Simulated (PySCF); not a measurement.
# C5H10O2 (4-methyl-1,3-dioxane): levels of theory compared

Aim: a comparison of 6 runs (BHLYP/6-31G*, BLYP/6-31G*, M06-L/6-31G*, SVWN5/6-31G*, TPSS/6-31G*, revPBE/6-31G*) of C5H10O2 (4-methyl-1,3-dioxane). Input form: a Python script.

The calculation is run with PySCF 2.14.0.

**1. The structure to begin with**

C5H10O2: 17 atoms, total charge 0, spin state singlet. SMILES: `CC1CCOCO1`. Geometry: relaxed at GFN2-xTB. This is a higher conformer, about 13 kJ/mol above the lowest found by a separate search.

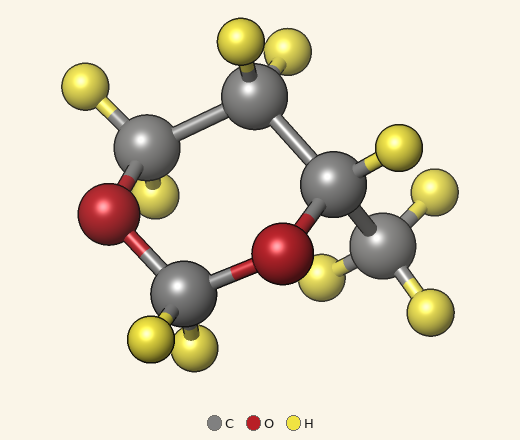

Viewed from a chosen angle; carbon grey, oxygen red, hydrogen yellow.

**2. The energy at BHLYP/6-31G(d) (spherical functions) (run 1)**

The input, job.py:

```python
from pyscf import gto, dft

molecule = gto.M(
    atom='''
C      0.375583    -3.086471    -1.399097
C      1.688792    -0.562231    -0.871183
C      0.132356     1.717591    -1.775643
C     -1.988332     2.259357     0.111494
O     -1.003293     2.486086     2.586487
C      0.292851     0.299465     3.284854
O      2.342145    -0.258666     1.724829
H      1.451102    -4.609496    -0.536096
H     -1.536687    -3.128385    -0.651672
H      0.290375    -3.398578    -3.426829
H      3.524755    -0.571774    -1.831504
H      1.365044     3.368494    -1.859226
H     -0.643244     1.358581    -3.648267
H     -3.414527     0.744647     0.065063
H     -2.912257     4.056599    -0.299843
H     -1.039406    -1.317252     3.361898
H      1.074706     0.641997     5.164773
''',
    basis='6-31g*',
    spin=0,
    charge=0,
    unit='bohr',
    verbose=3,
    max_memory=1860,
)

mf = dft.RKS(molecule, xc='bhandhlyp')
mf.conv_tol = 1e-10
mf.grids.level = 5
mf.kernel()
if not mf.converged:
    mf = mf.newton().run(mf.mo_coeff, mf.mo_occ)

e_final = mf.e_tot
print(f'total energy: {e_final:.8f} hartree')
```

Started as:

```sh
$ OMP_NUM_THREADS=1 python job.py
```

The log of the run:

```text
converged SCF energy = -346.775785132685
total energy: -346.77578513 hartree
```

It took 55 s on 1 thread of Intel Xeon at 2.70GHz, shared host; peak memory 0.68 GiB.

**3. The energy at BLYP/6-31G(d) (spherical functions) (run 2)**

The input, calc.py:

```python
# 4-methyl-1,3-dioxane
from pyscf import gto, dft

molecule = gto.M(
    atom=[
    ('C', (0.198750, -1.633290, -0.740370)),
    ('C', (0.893670, -0.297520, -0.461010)),
    ('C', (0.070040, 0.908910, -0.939630)),
    ('C', (-1.052180, 1.195600, 0.059000)),
    ('O', (-0.530920, 1.315580, 1.368710)),
    ('C', (0.154970, 0.158470, 1.738270)),
    ('O', (1.239410, -0.136880, 0.912740)),
    ('H', (0.767890, -2.439240, -0.283690)),
    ('H', (-0.813180, -1.655470, -0.344850)),
    ('H', (0.153660, -1.798450, -1.813400)),
    ('H', (1.865220, -0.302570, -0.969190)),
    ('H', (0.722350, 1.782530, -0.983860)),
    ('H', (-0.340390, 0.718930, -1.930580)),
    ('H', (-1.806890, 0.394050, 0.034430)),
    ('H', (-1.541100, 2.146660, -0.158670)),
    ('H', (-0.550030, -0.697060, 1.779040)),
    ('H', (0.568710, 0.339730, 2.733080)),
],
    basis='6-31g*',
    max_memory=1860,
    charge=0,
    verbose=3,
    spin=0,
)

mf = dft.RKS(molecule, xc='blyp')
mf.grids.level = 5
mf.conv_tol = 1e-10
mf.kernel()
if not mf.converged:
    mf = mf.newton().run(mf.mo_coeff, mf.mo_occ)

etot = mf.e_tot
print('Final energy', etot)
```

Started as:

```sh
$ OMP_NUM_THREADS=1 python calc.py
```

The log of the run:

```text
converged SCF energy = -346.819643732157
Final energy -346.8196437321572
```

It took 61 s on 1 thread of Intel Xeon at 2.70GHz, shared host; peak memory 0.68 GiB.

**4. The energy at M06-L/6-31G(d) (spherical functions) (run 3)**

The input, run.py:

```python
from pyscf import gto, dft

system = gto.M(
    atom='''
C      0.375583    -3.086471    -1.399097
C      1.688792    -0.562231    -0.871183
C      0.132356     1.717591    -1.775643
C     -1.988332     2.259357     0.111494
O     -1.003293     2.486086     2.586487
C      0.292851     0.299465     3.284854
O      2.342145    -0.258666     1.724829
H      1.451102    -4.609496    -0.536096
H     -1.536687    -3.128385    -0.651672
H      0.290375    -3.398578    -3.426829
H      3.524755    -0.571774    -1.831504
H      1.365044     3.368494    -1.859226
H     -0.643244     1.358581    -3.648267
H     -3.414527     0.744647     0.065063
H     -2.912257     4.056599    -0.299843
H     -1.039406    -1.317252     3.361898
H      1.074706     0.641997     5.164773
''',
    max_memory=1860,
    verbose=4,
    unit='bohr',
    charge=0,
    basis='6-31g*',
)

ks = dft.RKS(system)
ks.xc = 'm06-l'
ks.conv_tol = 1e-10
ks.grids.level = 5
ks.kernel()
if not ks.converged:
    ks = ks.newton().run(ks.mo_coeff, ks.mo_occ)

e_tot = ks.e_tot
print('E(%s) = %.9f' % ('M06-L', e_tot))
```

Started as:

```sh
$ OMP_NUM_THREADS=1 python run.py
```

The log of the run:

```text
PySCF version 2.14.0

[... 87 lines left out ...]
converged SCF energy = -346.921216946437
E(M06-L) = -346.921216946
```

It took 94 s on 1 thread of Intel Xeon at 2.70GHz, shared host; peak memory 0.73 GiB.

Runs 4 to 5 aren't shown in full; the table further down has their settings and results.

**5. The energy at revPBE/6-31G(d) (spherical functions) (run 6)**

The input, job.py:

```python
from pyscf import gto, dft

system = gto.M(
    atom=[
    ('C', (0.198750, -1.633290, -0.740370)),
    ('C', (0.893670, -0.297520, -0.461010)),
    ('C', (0.070040, 0.908910, -0.939630)),
    ('C', (-1.052180, 1.195600, 0.059000)),
    ('O', (-0.530920, 1.315580, 1.368710)),
    ('C', (0.154970, 0.158470, 1.738270)),
    ('O', (1.239410, -0.136880, 0.912740)),
    ('H', (0.767890, -2.439240, -0.283690)),
    ('H', (-0.813180, -1.655470, -0.344850)),
    ('H', (0.153660, -1.798450, -1.813400)),
    ('H', (1.865220, -0.302570, -0.969190)),
    ('H', (0.722350, 1.782530, -0.983860)),
    ('H', (-0.340390, 0.718930, -1.930580)),
    ('H', (-1.806890, 0.394050, 0.034430)),
    ('H', (-1.541100, 2.146660, -0.158670)),
    ('H', (-0.550030, -0.697060, 1.779040)),
    ('H', (0.568710, 0.339730, 2.733080)),
],
    max_memory=1860,
    spin=0,
    basis='6-31g*',
    verbose=3,
)

mf = dft.RKS(system, xc='revpbe')
mf.conv_tol = 1e-10
mf.grids.level = 5
mf.kernel()
if not mf.converged:
    mf = mf.newton().run(mf.mo_coeff, mf.mo_occ)

e_tot = mf.e_tot
print(f'total energy: {e_tot:.8f} hartree')
```

Started as:

```sh
$ OMP_NUM_THREADS=1 python job.py
```

The log of the run:

```text
converged SCF energy = -346.858120394441
total energy: -346.85812039 hartree
```

It took 71 s on 1 thread of Intel Xeon at 2.70GHz, shared host; peak memory 0.68 GiB.

**6. The series**

| run | level | energy (Eh) | dipole moment (D) | HOMO energy (eV) | LUMO energy (eV) | wall time |
| --- | --- | --- | --- | --- | --- | --- |
| 1 | BHLYP/6-31G* (spherical functions) | -346.775785 | 2.17 | -8.84 | 3.41 | 55 s |
| 2 | BLYP/6-31G* (spherical functions) | -346.819644 | 1.85 | -5.52 | 1.62 | 61 s |
| 3 | M06-L/6-31G* (spherical functions) | -346.921217 | 1.92 | -6.07 | 1.99 | 94 s |
| 4 | SVWN5/6-31G* (spherical functions) | -344.061123 | 1.92 | -5.75 | 1.29 | 39 s |
| 5 | TPSS/6-31G* (spherical functions) | -347.026778 | 1.92 | -5.76 | 1.84 | 93 s |
| 6 | revPBE/6-31G* (spherical functions) | -346.858120 | 1.86 | -5.61 | 1.69 | 71 s |

**7. What came out**

| quantity | value |
| --- | --- |
| run 6: total energy | -346.85812 Eh |
| run 6: dipole moment | 1.86 D |
| run 6: HOMO energy | -5.61 eV |
| run 6: LUMO energy | 1.69 eV |
| run 6: HOMO–LUMO gap | 7.30 eV |

In words: The dipole moment (its size) runs from 1.85 D (BLYP/6-31G*) to 2.17 D (BHLYP/6-31G*). The HOMO–LUMO gap runs from 7.04 eV (SVWN5/6-31G*) to 12.25 eV (BHLYP/6-31G*). Totals of different functionals can't be ranked against each other. All runs together took 6.9 min, the longest 94 s.
